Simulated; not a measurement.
Input

```
crystal:
  periodic: [false, false, false]
  atoms:
    - {symbol: Si, position_ang: [-0.350977, 1.863006, 0.296265]}
    - {symbol: C, position_ang: [0.306246, 0.277921, 1.066020]}
    - {symbol: C, position_ang: [-0.219880, -1.026846, 0.456327]}
    - {symbol: Si, position_ang: [0.289462, -1.361720, -1.322724]}
    - {symbol: H, position_ang: [0.171254, 2.060972, -1.082226]}
    - {symbol: H, position_ang: [0.058937, 3.029637, 1.123884]}
    - {symbol: H, position_ang: [-1.838062, 1.820894, 0.230436]}
    - {symbol: H, position_ang: [1.400611, 0.310678, 1.015185]}
    - {symbol: H, position_ang: [0.057775, 0.319360, 2.133030]}
    - {symbol: H, position_ang: [-1.314597, -1.056412, 0.501240]}
    - {symbol: H, position_ang: [0.124283, -1.882591, 1.048980]}
    - {symbol: H, position_ang: [-0.104089, -2.744840, -1.704930]}
    - {symbol: H, position_ang: [1.765457, -1.226327, -1.466291]}
    - {symbol: H, position_ang: [-0.359619, -0.412931, -2.266496]}
basis:
  gaussian: {orbitals: def2-TZVPP}
hamiltonian: {xc: pbe0, dispersion: d4}
output: {orbitals: {seedname: orbitals}}
```

Run with:

```sh
dft run in.yaml --threads 2 --pin off --events-out ev --progress --plain --max-ram 32768MiB --backend cuda --devices 0, --max-vram 18GiB
```

Geometry: PBE0-D4/def2-TZVP.

All numbers below come from an electronic-structure code, RKS PBE0-D4/def2-TZVPP.

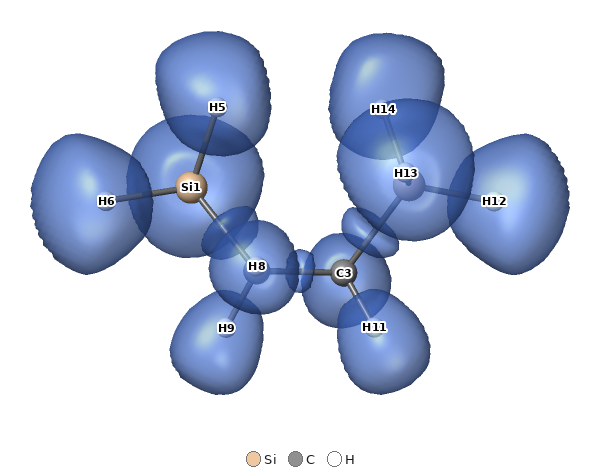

C₂H₁₀Si₂ (SMILES [SiH3]CC[SiH3]). Isosurface of the electron localisation function at 0.85 (blue), seen across its widest extent. Core shells and regions of very low density are left out.

What do the ELF domains correspond to?

At this value the surface marks out one region between bonded C–C atoms (shared pairs), two regions between bonded C–Si atoms (shared pairs) and ten regions around hydrogen nuclei. Profiles from the grid: C–C (1.53 Å): the ELF peaks at about 0.95 between the atoms; a covalent bond. C–Si (1.88 Å): the ELF peaks at about 0.95 between the atoms: localised, covalent bonding.

Run time: the PBE0-D4/def2-TZVPP single point behind this (14 atoms in its input) took 6 s of wall time on one NVIDIA H100 GPU, with 2 threads of AMD EPYC 7R13. The host and GPU were shared, and the program was a development build.
